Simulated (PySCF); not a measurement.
**Run report: C₁₀H₁₇CuN₂O, geometry relaxation (part 2 of 2)**

Continued. System: C₁₀H₁₇CuN₂O (Cu(acnac)(CNtBu)), SMILES CC1=CC(C)=[NH]->[Cu](<-[C-]#[N+]C(C)(C)C)[O]1. Method: PBE0-D3(BJ)/def2-SVP geometry optimisation, gas phase (PySCF 2.14.0). It belongs to a series of runs on one base structure; here: donor: vtms to CNtBu.

### Trajectory as extended XYZ, continued
```
31
Properties=species:S:1:pos:R:3:forces:R:3 step=8 energy=-60274.59161
Cu    0.2959    0.7016    0.0011   -0.0246  -0.0360   0.0018
O     2.2492    1.0727    0.0204   -0.0012  -0.0024   0.0003
C     2.7413    2.2354    0.0301   -0.0049   0.0215   0.0039
C     4.2510    2.3023    0.0449   -0.0113  -0.0137  -0.0033
C     2.0226    3.4443    0.0293    0.0143  -0.0143  -0.0032
C     0.6169    3.5781    0.0152   -0.0102  -0.0028   0.0033
C     0.0534    4.9789    0.0081   -0.0072   0.0015   0.0025
N    -0.2281    2.5688    0.0047    0.0186   0.0286  -0.0046
H     4.6410    3.3285    0.0438   -0.0035   0.0019   0.0028
H     4.6256    1.7723    0.9344    0.0014  -0.0014   0.0016
H     4.6425    1.7641   -0.8323    0.0030  -0.0030  -0.0013
H     2.6036    4.3669    0.0383   -0.0011  -0.0032   0.0003
H     0.8381    5.7449    0.0481   -0.0025  -0.0001   0.0006
H    -0.6176    5.1239    0.8701    0.0006   0.0000  -0.0011
H    -0.5433    5.1426   -0.9039   -0.0014   0.0008  -0.0004
H    -1.1937    2.8870   -0.0058    0.0014  -0.0050   0.0022
C    -0.5037   -0.9392   -0.0110    0.0151   0.0384   0.0026
N    -1.0503   -1.9757   -0.0166    0.0048  -0.0063  -0.0056
C    -1.7216   -3.2378   -0.0231    0.0116   0.0026   0.0008
C    -2.6686   -3.2668   -1.2254    0.0097  -0.0140  -0.0031
C    -0.6679   -4.3422   -0.1350    0.0007   0.0002  -0.0019
C    -2.5041   -3.3645    1.2860   -0.0040  -0.0028   0.0034
H    -2.1086   -3.1524   -2.1647   -0.0024   0.0003   0.0029
H    -3.2045   -4.2267   -1.2517    0.0029  -0.0002  -0.0021
H    -3.4070   -2.4555   -1.1587   -0.0097   0.0115   0.0000
H    -1.1602   -5.3255   -0.1478    0.0017  -0.0010   0.0012
H     0.0248   -4.3071    0.7181   -0.0014   0.0002  -0.0027
H    -0.0852   -4.2294   -1.0604    0.0003  -0.0023  -0.0002
H    -3.2482   -2.5599    1.3739    0.0007   0.0010   0.0007
H    -1.8270   -3.3090    2.1505   -0.0013  -0.0015  -0.0012
H    -3.0278   -4.3311    1.3127    0.0000   0.0012  -0.0003
31
Properties=species:S:1:pos:R:3:forces:R:3 step=9 energy=-60274.59255
Cu    0.2675    0.7163    0.0022    0.0087  -0.0286   0.0037
O     2.2265    1.0723    0.0239   -0.0223  -0.0005   0.0008
C     2.7264    2.2314    0.0365    0.0163   0.0071   0.0007
C     4.2368    2.2859    0.0518   -0.0170  -0.0046   0.0045
C     2.0166    3.4456    0.0376    0.0039  -0.0063  -0.0029
C     0.6118    3.5899    0.0221   -0.0032  -0.0100   0.0033
C     0.0571    4.9942    0.0155   -0.0043   0.0032   0.0012
N    -0.2404    2.5865    0.0097    0.0098   0.0193  -0.0077
H     4.6352    3.3089    0.0546   -0.0001   0.0020  -0.0011
H     4.6065    1.7503    0.9402   -0.0007  -0.0005  -0.0001
H     4.6245    1.7466   -0.8264    0.0006   0.0014  -0.0013
H     2.6045    4.3636    0.0487   -0.0001   0.0007   0.0002
H     0.8462    5.7557    0.0567   -0.0015  -0.0019   0.0004
H    -0.6139    5.1428    0.8768    0.0012  -0.0007   0.0005
H    -0.5380    5.1623   -0.8968    0.0007  -0.0003  -0.0001
H    -1.2037    2.9110   -0.0027    0.0014  -0.0010   0.0040
C    -0.5194   -0.9294   -0.0144   -0.0180   0.0321  -0.0034
N    -1.0582   -1.9700   -0.0246    0.0191  -0.0103   0.0030
C    -1.7145   -3.2401   -0.0304   -0.0036   0.0052  -0.0048
C    -2.6620   -3.2807   -1.2323    0.0146  -0.0078  -0.0018
C    -0.6484   -4.3323   -0.1426    0.0042  -0.0024   0.0053
C    -2.4955   -3.3751    1.2790    0.0008   0.0021   0.0017
H    -2.1038   -3.1575   -2.1715   -0.0015   0.0018   0.0011
H    -3.1836   -4.2484   -1.2600   -0.0026   0.0016   0.0008
H    -3.4113   -2.4793   -1.1643   -0.0060   0.0015  -0.0004
H    -1.1290   -5.3214   -0.1499    0.0008   0.0013  -0.0023
H     0.0465   -4.2865    0.7082   -0.0007   0.0009  -0.0012
H    -0.0696   -4.2160   -1.0700   -0.0011  -0.0014  -0.0014
H    -3.2469   -2.5773    1.3676    0.0008  -0.0007  -0.0008
H    -1.8189   -3.3136    2.1434   -0.0009  -0.0031  -0.0015
H    -3.0104   -4.3464    1.3050    0.0006  -0.0002  -0.0002
31
Properties=species:S:1:pos:R:3:forces:R:3 step=10 energy=-60274.59362
Cu    0.2287    0.7356    0.0035    0.0303  -0.0013   0.0042
O     2.1926    1.0717    0.0282   -0.0203   0.0054   0.0009
C     2.7051    2.2251    0.0435    0.0220  -0.0075  -0.0026
C     4.2160    2.2620    0.0598   -0.0091  -0.0001   0.0096
C     2.0089    3.4470    0.0466   -0.0111  -0.0010  -0.0020
C     0.6055    3.6057    0.0305    0.0031  -0.0041   0.0030
C     0.0639    5.0152    0.0269    0.0002   0.0055   0.0007
N    -0.2568    2.6113    0.0152   -0.0047  -0.0022  -0.0078
H     4.6264    3.2803    0.0667    0.0005   0.0005  -0.0037
H     4.5786    1.7192    0.9467   -0.0018   0.0001  -0.0014
H     4.5982    1.7208   -0.8197   -0.0015   0.0043  -0.0007
H     2.6067    4.3587    0.0599   -0.0021   0.0004   0.0003
H     0.8599    5.7692    0.0701   -0.0008  -0.0008   0.0002
H    -0.6060    5.1679    0.8884    0.0019  -0.0011   0.0004
H    -0.5294    5.1908   -0.8852    0.0016  -0.0008   0.0002
H    -1.2170    2.9451    0.0028    0.0061   0.0025   0.0043
C    -0.5481   -0.9126   -0.0184   -0.0426   0.0086  -0.0079
N    -1.0729   -1.9603   -0.0335    0.0270  -0.0094   0.0097
C    -1.7054   -3.2422   -0.0396   -0.0147   0.0039  -0.0056
C    -2.6510   -3.3012   -1.2423    0.0075   0.0023   0.0012
C    -0.6195   -4.3148   -0.1503    0.0053  -0.0039   0.0091
C    -2.4857   -3.3913    1.2689    0.0051   0.0050  -0.0012
H    -2.0948   -3.1652   -2.1807    0.0020   0.0028  -0.0046
H    -3.1517   -4.2798   -1.2718   -0.0056   0.0022   0.0025
H    -3.4172   -2.5154   -1.1741    0.0022  -0.0092  -0.0007
H    -1.0817   -5.3128   -0.1535    0.0000   0.0024  -0.0039
H     0.0758   -4.2535    0.6991    0.0001   0.0012  -0.0002
H    -0.0444   -4.1911   -1.0791   -0.0011   0.0002  -0.0014
H    -3.2496   -2.6055    1.3575    0.0006  -0.0021  -0.0013
H    -1.8111   -3.3201    2.1342   -0.0004  -0.0028  -0.0008
H    -2.9852   -4.3706    1.2932    0.0002  -0.0009  -0.0003
31
Properties=species:S:1:pos:R:3:forces:R:3 step=11 energy=-60274.59456
Cu    0.1921    0.7539    0.0053    0.0308   0.0251   0.0033
O     2.1590    1.0708    0.0318   -0.0088  -0.0009  -0.0003
C     2.6842    2.2184    0.0487    0.0079  -0.0127  -0.0031
C     4.1950    2.2385    0.0653    0.0023   0.0044   0.0081
C     2.0006    3.4473    0.0535   -0.0094   0.0072  -0.0008
C     0.5989    3.6203    0.0384    0.0074   0.0012   0.0018
C     0.0714    5.0352    0.0395    0.0024   0.0014  -0.0004
N    -0.2734    2.6348    0.0203   -0.0106  -0.0167  -0.0043
H     4.6167    3.2522    0.0749    0.0008  -0.0003  -0.0031
H     4.5515    1.6892    0.9506   -0.0021   0.0006  -0.0016
H     4.5714    1.6957   -0.8158   -0.0025   0.0044   0.0000
H     2.6075    4.3529    0.0686   -0.0004   0.0020   0.0004
H     0.8750    5.7811    0.0846    0.0000  -0.0007  -0.0001
H    -0.5962    5.1918    0.9020    0.0002  -0.0005   0.0008
H    -0.5207    5.2196   -0.8716    0.0006  -0.0008   0.0003
H    -1.2302    2.9781    0.0101    0.0034   0.0052   0.0028
C    -0.5804   -0.8946   -0.0211   -0.0441  -0.0141  -0.0094
N    -1.0894   -1.9501   -0.0397    0.0235  -0.0060   0.0120
C    -1.6971   -3.2438   -0.0478   -0.0150   0.0004  -0.0038
C    -2.6375   -3.3216   -1.2532    0.0003   0.0082  -0.0008
C    -0.5901   -4.2952   -0.1548    0.0031  -0.0029   0.0065
C    -2.4784   -3.4081    1.2584    0.0051   0.0040  -0.0035
H    -2.0818   -3.1728   -2.1901    0.0015   0.0011  -0.0021
H    -3.1176   -4.3104   -1.2850   -0.0041   0.0011   0.0019
H    -3.4208   -2.5524   -1.1866    0.0076  -0.0112  -0.0007
H    -1.0329   -5.3019   -0.1569   -0.0003   0.0018  -0.0029
H     0.1025   -4.2187    0.6956    0.0007   0.0009   0.0008
H    -0.0162   -4.1622   -1.0830   -0.0001   0.0014  -0.0004
H    -3.2562   -2.6360    1.3457   -0.0002  -0.0017  -0.0008
H    -1.8077   -3.3266    2.1257    0.0001  -0.0010  -0.0002
H    -2.9607   -4.3961    1.2798   -0.0003  -0.0009  -0.0004
31
Properties=species:S:1:pos:R:3:forces:R:3 step=12 energy=-60274.59520
Cu    0.1695    0.7654    0.0074    0.0161   0.0300   0.0015
O     2.1376    1.0703    0.0337    0.0062  -0.0024  -0.0016
C     2.6706    2.2143    0.0508   -0.0043  -0.0065  -0.0014
C     4.1813    2.2251    0.0661    0.0065   0.0028   0.0026
C     1.9948    3.4475    0.0572   -0.0052   0.0046   0.0000
C     0.5943    3.6290    0.0443    0.0042   0.0058   0.0006
C     0.0756    5.0472    0.0497    0.0028  -0.0007  -0.0005
N    -0.2843    2.6491    0.0246   -0.0085  -0.0159   0.0003
H     4.6094    3.2361    0.0766   -0.0003  -0.0006  -0.0004
H     4.5355    1.6718    0.9499   -0.0009   0.0001  -0.0005
H     4.5534    1.6819   -0.8166   -0.0014   0.0018   0.0003
H     2.6072    4.3495    0.0730   -0.0005   0.0000   0.0004
H     0.8840    5.7878    0.0954    0.0001   0.0005  -0.0003
H    -0.5894    5.2057    0.9139   -0.0004   0.0001   0.0001
H    -0.5167    5.2376   -0.8599   -0.0005  -0.0003   0.0003
H    -1.2388    2.9989    0.0176    0.0010   0.0036   0.0008
C    -0.6036   -0.8827   -0.0214   -0.0261  -0.0202  -0.0079
N    -1.1007   -1.9437   -0.0413    0.0133  -0.0024   0.0105
C    -1.6918   -3.2451   -0.0525   -0.0075  -0.0019  -0.0013
C    -2.6251   -3.3351   -1.2623   -0.0051   0.0057  -0.0006
C    -0.5703   -4.2816   -0.1542    0.0001  -0.0006   0.0018
C    -2.4767   -3.4202    1.2499    0.0018   0.0012  -0.0034
H    -2.0673   -3.1780   -2.1966    0.0020  -0.0005  -0.0018
H    -3.0920   -4.3301   -1.2966   -0.0004  -0.0002   0.0004
H    -3.4194   -2.5771   -1.1989    0.0066  -0.0055  -0.0004
H    -0.9995   -5.2941   -0.1585   -0.0001   0.0003  -0.0008
H     0.1174   -4.1955    0.6992    0.0003  -0.0001   0.0009
H     0.0057   -4.1409   -1.0800    0.0010   0.0016   0.0007
H    -3.2645   -2.6580    1.3345   -0.0006  -0.0006  -0.0002
H    -1.8109   -3.3316    2.1204    0.0001   0.0008   0.0003
H    -2.9468   -4.4141    1.2682   -0.0003  -0.0004  -0.0003
31
Properties=species:S:1:pos:R:3:forces:R:3 step=13 energy=-60274.59561
Cu    0.1587    0.7715    0.0101   -0.0004   0.0181  -0.0001
O     2.1274    1.0704    0.0342    0.0097  -0.0059  -0.0026
C     2.6633    2.2130    0.0507   -0.0107   0.0010   0.0003
C     4.1740    2.2205    0.0632    0.0054   0.0021  -0.0019
C     1.9903    3.4478    0.0590    0.0023   0.0028   0.0005
C     0.5904    3.6332    0.0489   -0.0001   0.0035  -0.0004
C     0.0762    5.0530    0.0579    0.0010  -0.0025  -0.0005
N    -0.2912    2.6559    0.0290   -0.0018  -0.0058   0.0039
H     4.6042    3.2306    0.0738   -0.0002  -0.0002   0.0018
H     4.5289    1.6651    0.9453    0.0001  -0.0001   0.0004
H     4.5429    1.6781   -0.8213   -0.0001  -0.0004   0.0004
H     2.6049    4.3483    0.0746    0.0005   0.0000   0.0002
H     0.8870    5.7910    0.1030    0.0001   0.0004  -0.0004
H    -0.5863    5.2121    0.9239   -0.0008   0.0005  -0.0001
H    -0.5177    5.2467   -0.8500   -0.0011   0.0001   0.0001
H    -1.2444    3.0089    0.0250   -0.0011   0.0010  -0.0007
C    -0.6159   -0.8770   -0.0197   -0.0048  -0.0132  -0.0051
N    -1.1057   -1.9413   -0.0400    0.0034  -0.0005   0.0074
C    -1.6882   -3.2465   -0.0547    0.0002  -0.0019  -0.0006
C    -2.6137   -3.3425   -1.2700   -0.0032   0.0005  -0.0021
C    -0.5587   -4.2751   -0.1502   -0.0017   0.0013  -0.0010
C    -2.4790   -3.4275    1.2432   -0.0020  -0.0006  -0.0021
H    -2.0516   -3.1813   -2.2011    0.0004  -0.0017   0.0009
H    -3.0742   -4.3404   -1.3069    0.0021  -0.0009  -0.0007
H    -3.4133   -2.5901   -1.2109    0.0020   0.0014  -0.0003
H    -0.9808   -5.2906   -0.1581    0.0002  -0.0007   0.0005
H     0.1231   -4.1846    0.7075   -0.0001  -0.0010   0.0009
H     0.0218   -4.1294   -1.0723    0.0013   0.0011   0.0012
H    -3.2725   -2.6708    1.3238   -0.0005   0.0002   0.0000
H    -1.8187   -3.3351    2.1173    0.0000   0.0014   0.0003
H    -2.9425   -4.4246    1.2583    0.0001   0.0000  -0.0001
31
Properties=species:S:1:pos:R:3:forces:R:3 step=14 energy=-60274.59597
Cu    0.1531    0.7751    0.0138   -0.0130  -0.0019  -0.0016
O     2.1224    1.0713    0.0338    0.0086  -0.0018  -0.0032
C     2.6585    2.2139    0.0494   -0.0072   0.0062   0.0015
C     4.1694    2.2215    0.0574    0.0001  -0.0004  -0.0042
C     1.9861    3.4492    0.0603    0.0053  -0.0026   0.0007
C     0.5863    3.6355    0.0541   -0.0043   0.0003  -0.0013
C     0.0734    5.0557    0.0664   -0.0007  -0.0015  -0.0003
N    -0.2963    2.6589    0.0348    0.0039   0.0052   0.0064
H     4.5996    3.2316    0.0683   -0.0005   0.0001   0.0029
H     4.5270    1.6645    0.9373    0.0007  -0.0004   0.0009
H     4.5354    1.6810   -0.8294    0.0011  -0.0016   0.0004
H     2.6013    4.3492    0.0752    0.0003  -0.0007   0.0000
H     0.8850    5.7930    0.1098   -0.0001   0.0005  -0.0005
H    -0.5860    5.2143    0.9348   -0.0005   0.0005  -0.0002
H    -0.5233    5.2511   -0.8392   -0.0011   0.0002  -0.0001
H    -1.2490    3.0133    0.0342   -0.0022  -0.0021  -0.0015
C    -0.6216   -0.8749   -0.0166    0.0133  -0.0002  -0.0017
N    -1.1064   -1.9415   -0.0371   -0.0039   0.0007   0.0033
C    -1.6845   -3.2486   -0.0560    0.0052  -0.0001  -0.0006
C    -2.6005   -3.3474   -1.2783    0.0005  -0.0044  -0.0015
C    -0.5507   -4.2731   -0.1432   -0.0020   0.0021  -0.0015
C    -2.4841   -3.4325    1.2358   -0.0048  -0.0013  -0.0005
H    -2.0318   -3.1848   -2.2051    0.0000  -0.0018   0.0010
H    -3.0579   -4.3466   -1.3185    0.0028  -0.0009  -0.0010
H    -3.4025   -2.5974   -1.2253   -0.0024   0.0058  -0.0002
H    -0.9691   -5.2901   -0.1558    0.0004  -0.0010   0.0010
H     0.1237   -4.1810    0.7200   -0.0006  -0.0013   0.0005
H     0.0369   -4.1242   -1.0605    0.0011   0.0003   0.0011
H    -3.2810   -2.6788    1.3107   -0.0003   0.0005  -0.0001
H    -1.8306   -3.3377    2.1148   -0.0002   0.0013   0.0001
H    -2.9441   -4.4313    1.2474    0.0006   0.0001   0.0001
```

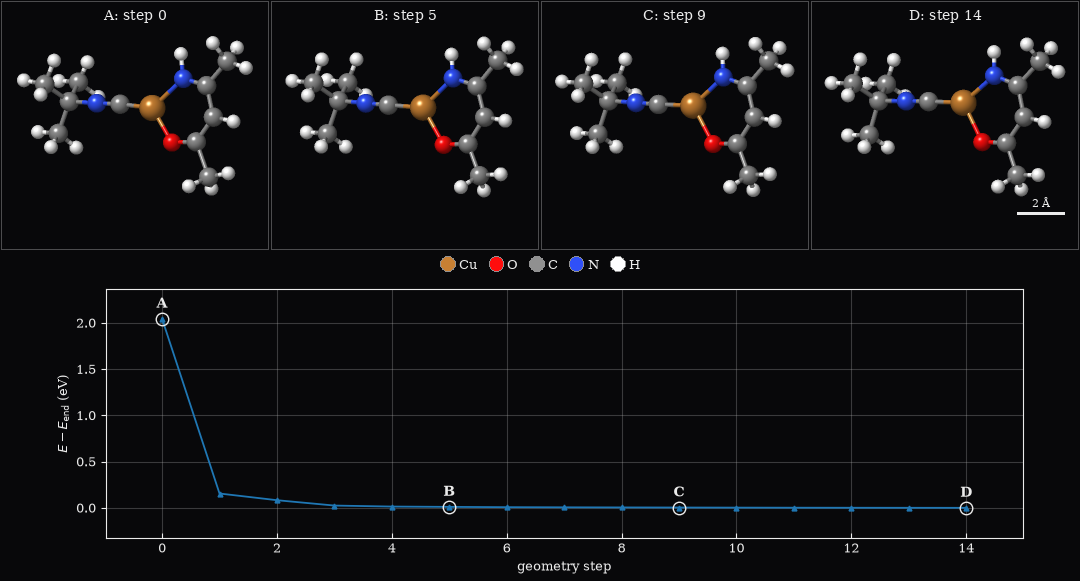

*Frames of the relaxation (ball-and-stick view, seen at a tilt) above the curves, on which the letters mark them (steps are counted from 0).*

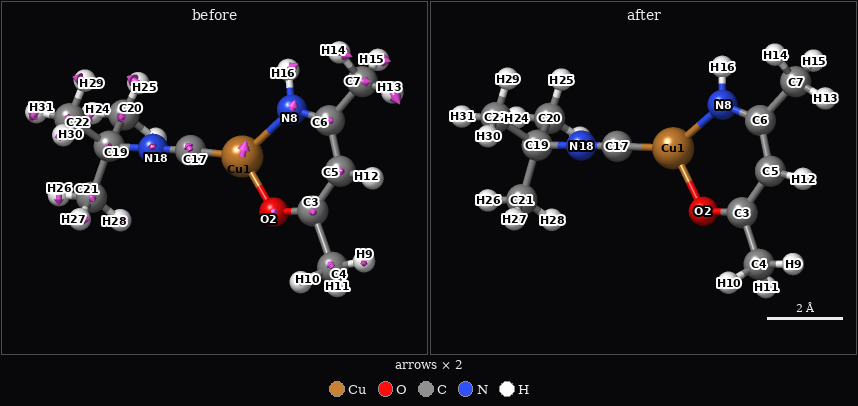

*Before (left) and after (right) the relaxation, at one scale (ball-and-stick view, seen at a tilt). The pink arrows give the displacements, magnified 2 times.*

After 14 geometry steps the energy has fallen by 2.044 eV. Largest force component: 7.2 eV/Å at the start, 0.013 eV/Å at the end. The largest moves after the best rigid fit, 0.23 Å, are those of Cu1 and H25. By element the largest moves are Cu 0.23 Å, H 0.22 Å, C 0.15 Å, N 0.14 Å, O 0.05 Å. Among the contacts that change: C3–C4 1.674 → 1.511 Å, Cu1–O2 1.832 → 1.992 Å, C20–H25 0.966 → 1.099 Å, Cu1–C17 1.702 → 1.823 Å. Among the angles that change: H9–C4–H11 119.9° → 109.2°, O2–Cu1–C17 131.3° → 123.7°, H24–C20–H25 115.3° → 108.6°. (Atoms are counted from 1 in the order of the input.)

### Results in brief

```csv
quantity,value
outcome,converged
total energy,−2215.050565 hartree
dipole moment,5.59 D
point group,C1
wall time,22 min (CPU time 46 min)
peak memory,2.9 GiB
```

Hardware: 2 threads of Intel Xeon Platinum 8259CL. The host was shared with other jobs.
